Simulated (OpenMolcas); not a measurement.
# One shape, several levels: singlet BH2O+

We compute a comparison of 6 runs (HF/cc-pVTZ, B3LYP/cc-pVTZ, PBE0/cc-pVTZ, SVWN5/cc-pVTZ, TPSS/cc-pVTZ, r2SCAN/cc-pVTZ) of singlet BH2O+. 

The calculation is run with OpenMolcas 26.06.

1 further run of the same task is left out (set aside as unsound or not needed).

### Step 1. The system as given

BH2O+: 4 atoms, total charge +1, spin state singlet. SMILES of the parent species: `[BH]O`. Geometry: relaxed at PBE0-D4/def2-TZVP. That shape belongs to the parent species and isn't relaxed for this state.

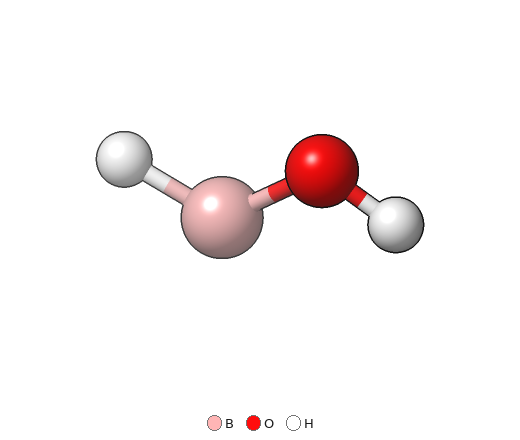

Viewed from a chosen angle; boron pink, oxygen red, hydrogen white.

### Step 2. The energy at HF/cc-pVTZ (run 1)

run.inp reads:

```
* BH2O Hartree-Fock
&GATEWAY
BasLib=$CurrDir
BasisSet
B.cc-pVTZ....
B1 -0.006100 -0.485500 0.388300 angstrom
End of Basis
BasisSet
O.cc-pVTZ....
O2 0.119700 0.544500 -0.448600 angstrom
End of Basis
BasisSet
H.cc-pVTZ....
H3 -1.064200 -1.032400 0.540300 angstrom
H4 1.006100 0.913200 -0.500300 angstrom
End of Basis
&SEWARD
&SCF
Charge=1
Thresholds=1e-10 1e-07 1e-07 1e-05
PrOrbitals=1 2
```

The basis set cc-pVTZ is read from a file made from the Basis Set Exchange's data (not shown).

Run with:

```
$ export MOLCAS_MEM=1860
$ pymolcas run.inp > run.log
```

Log:

```text
--- Start Module: gateway ---
[...]
--- Stop Module: gateway /rc=_RC_ALL_IS_WELL_ ---
--- Start Module: seward ---
[...]
      Basis functions           88
--- Stop Module: seward /rc=_RC_ALL_IS_WELL_ ---
[...]
--- Start Module: scf ---
[...]
       Convergence after  16 Iterations
[...]
::    Total SCF energy                               -100.4280463551
[...]
      Total spin, S                                     0.0000000000
[...]
      Total electronic charge=   14.000000
      Total            charge=    1.000000
[...]
      Dipole Moment (debye):
      Origin of the operator (angstrom)=    0.0616    0.1118   -0.0986
                   X=  1.7433E+00               Y= -2.1004E+00               Z=  2.2959E+00           Total=  3.5668E+00
      Center of Charge (angstrom)
[...]
--- Stop Module: scf /rc=_RC_ALL_IS_WELL_ ---
[...]
```

It took 6.3 s on 1 thread of Arm Neoverse V2, shared host; peak memory 0.48 GiB.

### Step 3. A single-point energy at B3LYP/cc-pVTZ (run 2)

test.input reads:

```
&GATEWAY
  BasLib=$CurrDir
  BasisSet
  B.cc-pVTZ....
  B1 -0.006100 -0.485500 0.388300 angstrom
  End of Basis
  BasisSet
  O.cc-pVTZ....
  O2 0.119700 0.544500 -0.448600 angstrom
  End of Basis
  BasisSet
  H.cc-pVTZ....
  H3 -1.064200 -1.032400 0.540300 angstrom
  H4 1.006100 0.913200 -0.500300 angstrom
  End of Basis

&SEWARD
  GridInput
  Grid=UltraFine
  End of Grid

&SCF
  Charge=1
  KSDFT=B3LYP
  Thresholds=1e-10 1e-07 1e-07 1e-05
  PrOrbitals=1 2
```

The basis set cc-pVTZ is read from a file made from the Basis Set Exchange's data (not shown).

Run with:

```
$ export MOLCAS_MEM=1860
$ pymolcas test.input > test.log
```

Log:

```text
--- Start Module: gateway ---
[...]
--- Stop Module: gateway /rc=_RC_ALL_IS_WELL_ ---
--- Start Module: seward ---
[...]
      Basis functions           88
--- Stop Module: seward /rc=_RC_ALL_IS_WELL_ ---
[...]
--- Start Module: scf ---
[...]
       Convergence after  16 Iterations
[...]
::    Total KS-DFT energy                            -100.9701080401
[...]
      Total spin, S                                     0.0000000000
[...]
      Total electronic charge=   14.000000
      Total            charge=    1.000000
[...]
      Dipole Moment (debye):
      Origin of the operator (angstrom)=    0.0616    0.1118   -0.0986
                   X=  1.5890E+00               Y= -1.6429E+00               Z=  1.8622E+00           Total=  2.9482E+00
      Center of Charge (angstrom)
[...]
--- Stop Module: scf /rc=_RC_ALL_IS_WELL_ ---
[...]
```

It took 21 s on 1 thread of Arm Neoverse V2, shared host; peak memory 0.48 GiB.

Runs 3 to 5 aren't shown in full; the table further down has their settings and results.

### Step 4. A single-point energy at r2SCAN/cc-pVTZ (run 6)

input.xyz reads:

```xyz
4

B     -0.006100    -0.485500     0.388300
O      0.119700     0.544500    -0.448600
H     -1.064200    -1.032400     0.540300
H      1.006100     0.913200    -0.500300
```

calc.input reads:

```
* BH2O Kohn-Sham DFT
&GATEWAY
BasLib=$CurrDir
Coord=input.xyz
Basis=cc-pVTZ
Group=NoSym
&SEWARD
GridInput
Grid=UltraFine
End of Grid
&SCF
Charge=1
KSDFT=2
1.0 MGGA_X_R2SCAN
1.0 MGGA_C_R2SCAN
Thresholds=1e-10 1e-07 1e-07 1e-05
PrOrbitals=1 2
```

The basis set cc-pVTZ is read from a file made from the Basis Set Exchange's data (not shown).

Run with:

```
$ export MOLCAS_MEM=1860
$ pymolcas calc.input > calc.log
```

Log:

```text
--- Start Module: gateway ---
[...]
--- Stop Module: gateway /rc=_RC_ALL_IS_WELL_ ---
--- Start Module: seward ---
[...]
      Basis functions           88
--- Stop Module: seward /rc=_RC_ALL_IS_WELL_ ---
[...]
--- Start Module: scf ---
[...]
       Convergence after  16 Iterations
[...]
::    Total KS-DFT energy                            -100.9074300912
[...]
      Total spin, S                                     0.0000000000
[...]
      Total electronic charge=   14.000000
      Total            charge=    1.000000
[...]
      Dipole Moment (debye):
      Origin of the operator (angstrom)=    0.0616    0.1118   -0.0986
                   X=  1.5816E+00               Y= -1.5886E+00               Z=  1.8140E+00           Total=  2.8837E+00
      Center of Charge (angstrom)
[...]
--- Stop Module: scf /rc=_RC_ALL_IS_WELL_ ---
[...]
```

Wall time 29 s (1 thread of Arm Neoverse V2, shared host); peak memory 0.48 GiB.

### Step 5. The series

```
run           level  integration grid  energy (Eh)  HOMO energy (eV)  LUMO energy (eV)  HOMO–LUMO gap (eV)  wall time
  1      HF/cc-pVTZ                 –  -100.428046            -23.34             -7.29               16.05      6.3 s
  2   B3LYP/cc-pVTZ         UltraFine  -100.970108            -19.01            -11.48                7.53       21 s
  3    PBE0/cc-pVTZ         UltraFine  -100.842924            -19.29            -11.14                8.15       21 s
  4   SVWN5/cc-pVTZ         UltraFine  -100.128789            -17.89            -12.39                5.49       15 s
  5    TPSS/cc-pVTZ         UltraFine  -100.981163            -17.70            -12.04                5.66       28 s
  6  r2SCAN/cc-pVTZ         UltraFine  -100.907430            -17.98            -11.88                6.11       29 s
```

### Step 6. Results

| quantity | value |
| --- | --- |
| run 6: total energy | -100.90743 Eh |
| run 6: HOMO energy | -17.98 eV |
| run 6: LUMO energy | -11.88 eV |
| run 6: HOMO–LUMO gap | 6.11 eV |

The HOMO–LUMO gap runs from 5.49 eV (SVWN5/cc-pVTZ) to 16.05 eV (HF/cc-pVTZ). Exact exchange widens orbital gaps. Totals of different functionals can't be ranked against each other. All runs together took 2 min, the longest 29 s.
